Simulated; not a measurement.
## Band-structure calculation of Cd5HgS6

System: Cd5HgS6 (12 atoms in the cell).
Method: DFT PBE, scalar-relativistic, plane waves, PAW, no spin polarisation.

The structure was made by a generator, so it may or may not be a known phase. Figures and captions count atoms from 1; the log counts them from 0 in places.

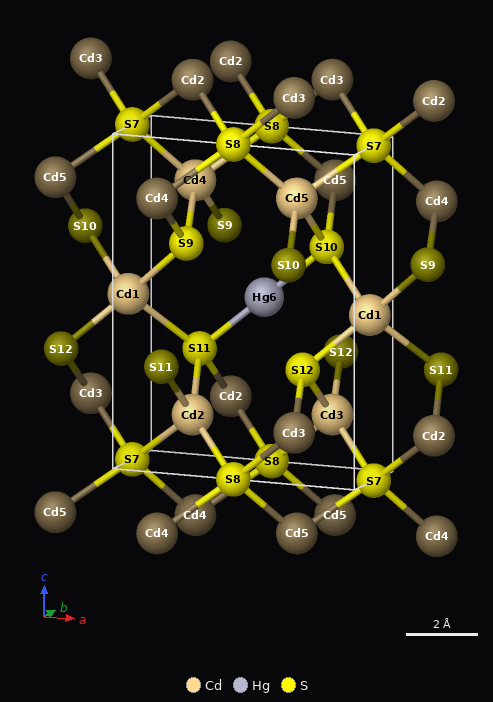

**Figure 1.** The input geometry (ball-and-stick view of the cell of the calculation, seen slightly off an axis; neighbours outside the cell are drawn fainter; atoms are numbered from 1 in the order of the input). An atom can appear more than once, as a periodic image.

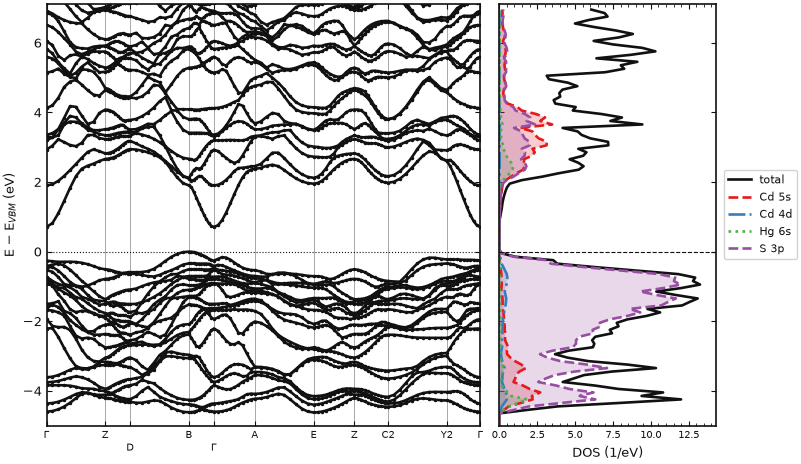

**Figure 2.** Band structure along Γ–Z–D–B–Γ–A–E–Z–C2–Y2–Γ and density of states (projected on Löwdin-orthogonalised atomic shells), with energies from the valence-band top. There is a gap of 0.71 eV on this path, indirect, from B to Γ.

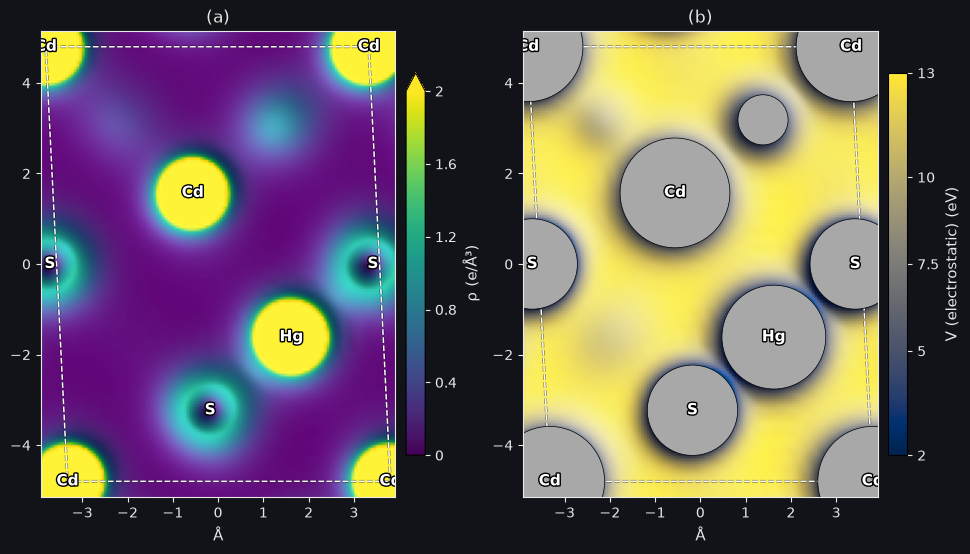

**Figure 3.** (a) valence charge density (pseudo); (b) electrostatic potential (local pseudopotential plus Hartree) felt by an electron on the (010) plane of the conventional cell. Grey discs, where drawn, cover atomic cores. The section cuts through Cd, Hg and S sites. Hg–S (2.42 Å): the density is about 0.61 e/Å³ at the midpoint. Away from the nuclei the density in this plane falls to 0.02 e/Å³ at its lowest. Outside the cores the potential energy rises away from the atoms and is highest about 2.0 Å from the nearest atoms; outside the discs it spans about 11 eV, and its zero is arbitrary. The fields are those of the smooth PAW valence density.

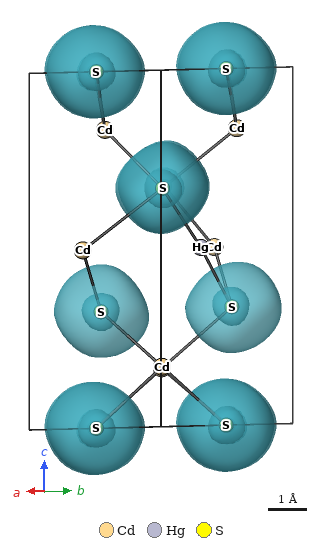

**Figure 4.** Isosurface of the ELF at 0.65 (cyan), seen along [110]. Only the valence region is drawn (cores and ρ < 0.01 e/Å³ removed). Sticks mark near contacts. The outline is the cell set on symmetry axes. Values along the shortest contacts: Hg–S (2.42 Å): the ELF is about 0.40 at the midpoint. Cd–S (2.47 Å): the ELF is about 0.35 at the midpoint.

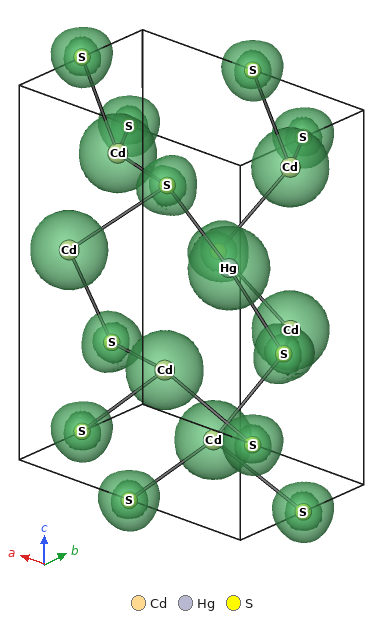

**Figure 5.** Isosurface of the valence electron density at 1 e/Å³ (green), seen at an oblique angle. Sticks mark near contacts. The outline is the cell set on symmetry axes. At this value the density breaks into separate islands; it holds about 65 % of the electrons treated as valence (semicore included). It is pinched off along the Hg–S (2.42 Å), Cd–S (2.47 Å), Cd–S (2.55 Å) and Cd–S (2.59 Å) contacts. On the grid the lowest density along these lines, outside the cores, is 0.6 e/Å³ (Hg–S, 2.42 Å), 0.47 e/Å³ (Cd–S, 2.47 Å), 0.4 e/Å³ (Cd–S, 2.55 Å) and 0.37 e/Å³ (Cd–S, 2.59 Å).

The input and output of the run follow.

Input file:
```yaml
crystal:
  lattice:
    - [7.1334110547, 0.0, 0.0067104435]
    - [0.0, 4.0827746987, 0.0]
    - [-0.4876316998, 0.0, 9.5965887485]
  atoms:
    - { symbol: Cd, position: [0.0, 0.4057814539, 0.5] }
    - { symbol: Cd, position: [0.2839744488, 0.2902634651, 0.1636908052] }
    - { symbol: Cd, position: [0.7837580092, 0.7920413494, 0.1681537012] }
    - { symbol: Cd, position: [0.2162419908, 0.7920413494, 0.8318462988] }
    - { symbol: Cd, position: [0.7160255512, 0.2902634651, 0.8363091948] }
    - { symbol: Hg, position: [0.5, 0.8034235518, 0.5] }
    - { symbol: S, position: [0.0, 0.5095373172, 0.0] }
    - { symbol: S, position: [0.5, 0.9953216747, 0.0] }
    - { symbol: S, position: [0.2590500994, 0.2857036236, 0.673422524] }
    - { symbol: S, position: [0.7631881452, 0.7749595531, 0.6683176953] }
    - { symbol: S, position: [0.2368118548, 0.7749595531, 0.3316823047] }
    - { symbol: S, position: [0.7409499006, 0.2857036236, 0.326577476] }
basis:
  ecutwfc: 420
kpoints:
  mp_grid: { grid: [4, 8, 4] }
  band_path:
    path:
      - [0.0, 0.0, 0.0]
      - [0.0, 0.5, 0.0]
      - [0.0, 0.5, 0.5]
      - [0.0, 0.0, 0.5]
      - [0.0, 0.0, 0.0]
      - [-0.5, 0.0, 0.5]
      - [-0.5, 0.5, 0.5]
      - [0.0, 0.5, 0.0]
      - [-0.5, 0.5, 0.0]
      - [-0.5, 0.0, 0.0]
      - [0.0, 0.0, 0.0]
    npoints: 10
hamiltonian:
  xc: pbe
scf:
  occupations: { method: gaussian, width: 0.02 }
  n_extra_bands: 30
output:
  forces: true
  stress: true
  eigenvalues: true
  populations: true
  dos: { projected: true, de: 0.02, nscf_kmesh: { grid: [6, 12, 6] } }
  bader: false
  write_density: true
  write_potential: true
  elf: true
  volumetric_format: npy
```

Launched with:
```bash
dft run input.yaml --threads 4 --pin off --max-ram 8192MiB --backend cpu --events-out ev --progress --plain --runs-dir out
```

Output:
```
scf.n_extra_bands = 30 over 78 filled bands (N_el = 156.0): the run solves 108 bands
Engine: dft, x86_64-unknown-linux-gnu
Pseudopotentials: kind: paw
Pseudopotential: Cd, paw, valence charge 20, recommended cutoff 420 eV (normal), Cd.paw
Pseudopotential: Hg, paw, valence charge 20, recommended cutoff 420 eV (normal), Hg.paw
Pseudopotential: S, paw, valence charge 6, recommended cutoff 420 eV (normal), S.paw
Functional definition: PBE
  parameter kappa = 0.804
  parameter beta = 0.06672455060314922
  exchange = pbe_x(kappa = kappa, mu = beta*pi^2/3)
  correlation = pbe_c(beta = beta)
Crystal: 12 atoms, lattice volume = 279.505 Å³
Basis set: ecut = 420 eV, 5465 PW (Γ), exchange–correlation on 96×60×144 points (8 copies of the dense FFT grid, shifted against one another)
Bands: 108, of which v1, the nominal top of the filled ones, is band 78 counted from 1 (77 counted from 0)
Symmetry: 2 space group operations
Space group: P2 (ITA 3), of the structure as read, at distance tolerance 6.5e-5 Å
k-points: 50 of 128 (time reversal used)
Non-local potential: Cd, projectors of the file, l = 0: 3, l = 1: 2, l = 2: 2, l = 3: 1
Non-local potential: Hg, projectors of the file, l = 0: 3, l = 1: 2, l = 2: 2, l = 3: 1
Non-local potential: S, projectors of the file, l = 0: 2, l = 1: 2, l = 2: 2
PAW form: soft (Blöchl's): semilocal exchange-correlation on the pseudo side does not see the compensation charge
PAW one-centre angular grid: Cd, 590 points (default); XC on 64 Gauss nodes
PAW one-centre angular grid: Hg, 590 points (default); XC on 64 Gauss nodes
PAW one-centre angular grid: S, 110 points (default); XC on 64 Gauss nodes
Initial density: superposition of atomic densities (neutral atoms: chi_scale 0, normalization atom), corrected by the library's trained network
Initial wavefunctions: pseudopotential atomic-orbital guess
Functional: x = pbe(κ = 0.804, μ = 0.2195149727645171), c = pbe(β = 0.06672455060314922)
SCF iter   1: F=—  HF=-60503.702986 eV  |F-HF|=—  |Δ(HF+E_count)|=         —  Δρ=1.17e-3  dr2=5.37e-3  ethr=1.77e-3  ⟨swp⟩=6.0  Hψ=20962  notcnv=0  defer=429
preconditioner: auto → Resta (q_TF=auto, 2.476 Å⁻¹)  ε∞=4.2  [insulator: Δε(μ)=0.707 eV  Ē_g=13.004 eV  σ=0.020 eV  W_gap=1.00  n_scr=72 (ndim 8)  ℏωp=23.1 eV  f_vac=0.012  D(μ)=0.00/eV (n_scr^D=0)  ε∞_Penn≈4.2]
SCF iter   2: F=—  HF=-60503.706987 eV  |F-HF|=—  |Δ(HF+E_count)|=   4.00e-3  Δρ=6.22e-4  dr2=1.04e-3  ethr=3.44e-6  ⟨swp⟩=2.4  Hψ=8954  notcnv=0  defer=1078
SCF iter   3: F=—  HF=-60503.707205 eV  |F-HF|=—  |Δ(HF+E_count)|=   2.18e-4  Δρ=1.81e-4  dr2=1.07e-4  ethr=6.69e-7  ⟨swp⟩=2.0  Hψ=6931  notcnv=0  defer=1078
SCF iter   4: F=—  HF=-60503.707242 eV  |F-HF|=—  |Δ(HF+E_count)|=   3.64e-5  Δρ=5.15e-5  dr2=1.07e-5  ethr=6.88e-8  ⟨swp⟩=2.0  Hψ=6931  notcnv=0  defer=1078
SCF iter   5: F=—  HF=-60503.707550 eV  |F-HF|=—  |Δ(HF+E_count)|=   3.08e-4  Δρ=2.43e-5  dr2=1.50e-6  ethr=6.86e-9  ⟨swp⟩=2.0  Hψ=6931  notcnv=0  defer=1078
SCF iter   6: F=—  HF=-60503.707550 eV  |F-HF|=—  |Δ(HF+E_count)|=   7.72e-7  Δρ=8.22e-6  dr2=1.65e-7  ethr=9.59e-10  ⟨swp⟩=2.0  Hψ=7739  notcnv=0  defer=1078
SCF iter   7: F=-60503.707551 eV  HF=-60503.707551 eV  |F-HF|=1.06e-8  |Δ(HF+E_count)|=   4.21e-8  Δρ=1.83e-6  dr2=9.55e-9  ethr=6.41e-11  ⟨swp⟩=14.6  Hψ=37446  notcnv=0
SCF 1 converged in 7 iterations: F = -60503.707551 eV  dr2 = 9.55e-9
  greatest PAW one-centre occupation: 1.000 electrons in one spin orbital (limit 2), on the Hg atom at site 5 (counted from 0), in its partial waves of l = 0
NSCF: frozen V_eff on 101 k-points
NSCF: frozen V_eff on 140 k-points
SCF converged after 7 iterations
Free energy (F): -60503.707551 eV
Harris-Foulkes:  -60503.707551 eV  (|F-HF|=1.06e-8)
Internal energy: -60503.707551 eV  (E = F + TS)
E sigma→0 (E₀):  -60503.707551 eV
Fermi energy:    8.463011 eV
--- Per-component energies (eV) ---
  E_band       = -2899.744518
  E_kinetic    = 3762.094639
  E_local      = -22289.940764  (includes V_loc(G=0)·N_el)
  E_nonlocal   = 413.596492
  E_hartree    = 10139.867267
  E_xc         = -1683.157110
  E_vxc        = -1890.174589  (∫ρ·V_xc dr)
  E_paw        = -33964.770438  (= ΣΔE_a)
  E_vpaw       = -3175.056030  (= ΣTr[D̂ρ^β])
  E_aug_tail   = 0.001010  (compensation charges beyond the density's cutoff)
  E_ewald      = -16881.398646
  E_smearing   = -0.000000  (= −TS)
  E_closure    = -0.000000  (closes the sum)
  Σ components = -60503.707551   (vs F -60503.707551, Δ=0.00e0)
--- Forces (eV/Å), atoms counted from 1 ---
  atom   1  Cd    -0.00000000     0.00303275    -0.00000000
  atom   2  Cd    -0.00059633    -0.00027376    -0.00002094
  atom   3  Cd    -0.00253017     0.00163773     0.00173585
  atom   4  Cd     0.00253017     0.00163773    -0.00173585
  atom   5  Cd     0.00059633    -0.00027376     0.00002094
  atom   6  Hg    -0.00000000     0.00118976     0.00000000
  atom   7  S      0.00000000    -0.00051917    -0.00000000
  atom   8  S      0.00000000     0.00035827    -0.00000000
  atom   9  S      0.00034903    -0.00232938     0.00089984
  atom  10  S      0.00444766    -0.00106562     0.00407494
  atom  11  S     -0.00444766    -0.00106562    -0.00407494
  atom  12  S     -0.00034903    -0.00232938    -0.00089984
  max |Σ_I F_I| component: 4.48e-7 eV/Å
--- Stress (GPa, compression-positive) ---
        0.009008       0.000000       0.014673
        0.000000       0.006373      -0.000000
        0.014673      -0.000000       0.009574
  P = ⅓ Tr σ = 0.0083 GPa (0.083 kbar)
--- Band table (eV; the first three rows and the last of 50) ---
  k-point 0: bands = ["-106.0392", "-93.5830", "-93.5830", "-93.5703", "-93.3875", "-93.3875", "-54.6881", "-54.6881", "-54.6751", "-54.6483", "-54.6483", "-54.6426", "-54.6262", "-54.6262", "-54.6204", "-54.6011", "-54.4923", "-54.4922", "-54.4516", "-54.4516", "-54.4442", "-54.4353", "-54.4322", "-54.4322", "-4.6464", "-4.0439", "-3.9721", "-3.7378", "-3.6683", "-3.6390", "0.1303", "0.1583", "0.2725", "0.2814", "0.3125", "0.3400", "0.3476", "0.4004", "0.4085", "0.4206", "0.4422", "0.4432", "0.4704", "0.5119", "0.5339", "0.5442", "0.5520", "0.5691", "0.5912", "0.6630", "0.6883", "0.7156", "0.7259", "0.7629", "0.9092", "1.6706", "1.8080", "1.9309", "2.1566", "2.2394", "3.5111", "3.7448", "4.2679", "4.3550", "4.4981", "5.9002", "6.1672", "6.4312", "6.4834", "6.6062", "7.1884", "7.2064", "7.3250", "7.3866", "7.5777", "7.6491", "7.6920", "7.8509", "8.8182", "10.0111", "11.0388", "11.3064", "11.4128", "11.4657", "12.2315", "13.2506", "13.7066", "13.9271", "14.1570", "14.6168", "14.9588", "15.0292", "15.2457", "15.6271", "15.7168", "16.0765", "16.1496", "16.4196", "16.5256", "16.7086", "17.0462", "17.2244", "17.2245", "17.2694", "17.4269", "17.5248", "17.6640", "18.6663"]
  k-point 1: bands = ["-106.0392", "-93.5830", "-93.5830", "-93.5703", "-93.3875", "-93.3875", "-54.6881", "-54.6881", "-54.6751", "-54.6483", "-54.6483", "-54.6426", "-54.6262", "-54.6262", "-54.6204", "-54.6011", "-54.4923", "-54.4922", "-54.4516", "-54.4516", "-54.4442", "-54.4353", "-54.4322", "-54.4322", "-4.6072", "-4.1854", "-3.8968", "-3.7642", "-3.7029", "-3.5433", "0.1038", "0.1633", "0.2650", "0.2760", "0.3137", "0.3261", "0.3522", "0.3839", "0.4127", "0.4380", "0.4458", "0.4655", "0.4756", "0.4877", "0.5253", "0.5394", "0.5556", "0.5932", "0.6077", "0.6552", "0.6890", "0.7080", "0.7403", "0.7601", "0.9392", "1.6254", "1.7840", "1.9320", "2.1552", "2.2403", "3.5738", "3.6371", "3.9451", "4.7477", "4.9652", "5.4300", "6.2447", "6.4292", "6.5154", "6.7127", "6.9551", "7.1318", "7.1873", "7.2916", "7.4062", "7.5958", "7.7638", "8.0235", "9.3268", "10.2722", "10.5223", "10.9530", "11.5208", "11.8576", "12.1965", "13.4697", "13.5525", "13.8378", "14.4334", "14.7227", "14.7911", "15.1342", "15.2007", "15.3219", "15.8802", "16.0605", "16.1269", "16.2148", "16.3198", "16.6702", "16.8995", "17.1028", "17.2257", "17.3493", "17.5279", "17.7033", "17.9223", "18.3402"]
  k-point 2: bands = ["-106.0392", "-93.5830", "-93.5830", "-93.5703", "-93.3875", "-93.3875", "-54.6881", "-54.6881", "-54.6751", "-54.6483", "-54.6483", "-54.6426", "-54.6262", "-54.6262", "-54.6204", "-54.6011", "-54.4923", "-54.4922", "-54.4516", "-54.4516", "-54.4442", "-54.4353", "-54.4322", "-54.4322", "-4.5486", "-4.2988", "-3.8620", "-3.7903", "-3.7052", "-3.4872", "0.0825", "0.1629", "0.2612", "0.2710", "0.3171", "0.3172", "0.3538", "0.3734", "0.4107", "0.4429", "0.4576", "0.4689", "0.4753", "0.4936", "0.5175", "0.5361", "0.5627", "0.5966", "0.6266", "0.6556", "0.6880", "0.7095", "0.7367", "0.7599", "0.9775", "1.5730", "1.7631", "1.9330", "2.1539", "2.2411", "3.4917", "3.7173", "3.8488", "5.0466", "5.1454", "5.7303", "5.7987", "6.0248", "6.5895", "6.8053", "6.8316", "7.0121", "7.1377", "7.3278", "7.4046", "7.6016", "7.7709", "8.1078", "10.0116", "10.2054", "10.2265", "10.7745", "11.5205", "11.9103", "12.1945", "13.3919", "13.9378", "13.9994", "14.2903", "14.5346", "14.7971", "15.1881", "15.3336", "15.3402", "15.6000", "15.7561", "16.1926", "16.2579", "16.2734", "16.4115", "16.9895", "17.1372", "17.3308", "17.3961", "17.4455", "17.9133", "17.9789", "18.0415"]
  k-point 49: bands = ["-106.0392", "-93.5830", "-93.5830", "-93.5703", "-93.3875", "-93.3875", "-54.6882", "-54.6882", "-54.6753", "-54.6484", "-54.6484", "-54.6426", "-54.6263", "-54.6263", "-54.6204", "-54.6011", "-54.4923", "-54.4923", "-54.4516", "-54.4516", "-54.4446", "-54.4353", "-54.4324", "-54.4324", "-4.2870", "-3.9081", "-3.7862", "-3.6801", "-3.6562", "-3.4844", "0.1363", "0.1508", "0.2494", "0.3039", "0.3381", "0.3548", "0.3712", "0.4066", "0.4474", "0.4760", "0.4889", "0.5383", "0.5423", "0.5501", "0.5893", "0.6017", "0.6183", "0.6548", "0.6789", "0.7320", "0.7379", "0.7630", "0.9073", "1.0218", "1.0919", "1.7162", "1.7331", "1.8896", "2.2313", "2.2544", "3.4877", "3.7121", "3.8671", "3.9552", "5.0017", "5.0638", "5.3059", "5.3563", "5.9251", "6.0305", "6.4325", "6.6368", "6.7167", "6.7741", "7.0697", "7.1577", "7.1829", "7.4016", "10.0611", "10.2303", "10.8361", "11.1257", "11.5955", "11.6064", "12.0830", "12.2552", "13.4680", "13.5466", "13.8350", "14.0255", "14.3501", "14.3799", "14.8693", "15.1910", "15.9681", "16.2445", "16.6119", "16.6413", "17.4748", "17.5289", "18.0515", "18.0773", "18.1005", "18.3709", "18.6233", "18.8001", "19.1999", "19.2878"]
--- Löwdin populations: 12 sites ---
  site symbol       q [e]
     0     Cd     18.7963
     1     Cd     18.7662
     2     Cd     18.7680
     3     Cd     18.7680
     4     Cd     18.7662
     5     Hg     18.9795
     6      S      7.0472
     7      S      7.0448
     8      S      7.0432
     9      S      6.9398
    10      S      6.9398
    11      S      7.0432
  spilling = 0.007037 (of n_electrons = 156.000000)
```

File populations.tsv:
```
# site	symbol	l	j	q
# orbitals = lowdin
# n_electrons = 156.000000
# spilling = 0.007037
0	Cd	0_4S	-	1.997395
0	Cd	0_5S	-	0.830383
0	Cd	1_4P	-	5.999372
0	Cd	2_4D	-	9.969163
1	Cd	0_4S	-	1.997561
1	Cd	0_5S	-	0.791287
1	Cd	1_4P	-	5.999333
1	Cd	2_4D	-	9.978068
2	Cd	0_4S	-	1.997315
2	Cd	0_5S	-	0.795386
2	Cd	1_4P	-	5.999280
2	Cd	2_4D	-	9.975981
3	Cd	0_4S	-	1.997315
3	Cd	0_5S	-	0.795386
3	Cd	1_4P	-	5.999280
3	Cd	2_4D	-	9.975981
4	Cd	0_4S	-	1.997561
4	Cd	0_5S	-	0.791287
4	Cd	1_4P	-	5.999333
4	Cd	2_4D	-	9.978068
5	Hg	0_5S	-	1.993242
5	Hg	0_6S	-	1.085595
5	Hg	1_5P	-	5.999210
5	Hg	2_5D	-	9.901478
6	S	0_3S	-	1.900436
6	S	1_3P	-	5.146724
7	S	0_3S	-	1.899137
7	S	1_3P	-	5.145676
8	S	0_3S	-	1.906717
8	S	1_3P	-	5.136479
9	S	0_3S	-	1.903587
9	S	1_3P	-	5.036221
10	S	0_3S	-	1.903587
10	S	1_3P	-	5.036221
11	S	0_3S	-	1.906717
11	S	1_3P	-	5.136479
```

Key numbers:

```json
{"quantity": "outcome", "value": "converged"}
{"quantity": "space group (tolerance 0.01 Å)", "value": "P2 (3)"}
{"quantity": "electrons treated", "value": "156"}
{"quantity": "free energy", "value": "−60503.7076 eV"}
{"quantity": "Fermi energy", "value": "8.463 eV"}
{"quantity": "gap on the k-point mesh", "value": "0.71 eV"}
{"quantity": "gap on the band path", "value": "0.71 eV"}
{"quantity": "pressure", "value": "0.01 GPa"}
{"quantity": "largest force (length of the vector)", "value": "0.006 eV/Å"}
{"quantity": "hardware", "value": "4 threads of Intel Xeon @ 2.50GHz (Skylake/Cascade Lake), 189 GiB of memory available, shared host"}
{"quantity": "wall time", "value": "4.7 min (CPU time 19 min)"}
{"quantity": "peak memory", "value": "2.9 GiB"}
```

Notes:

Spin–orbit coupling is left out, which matters for Hg.
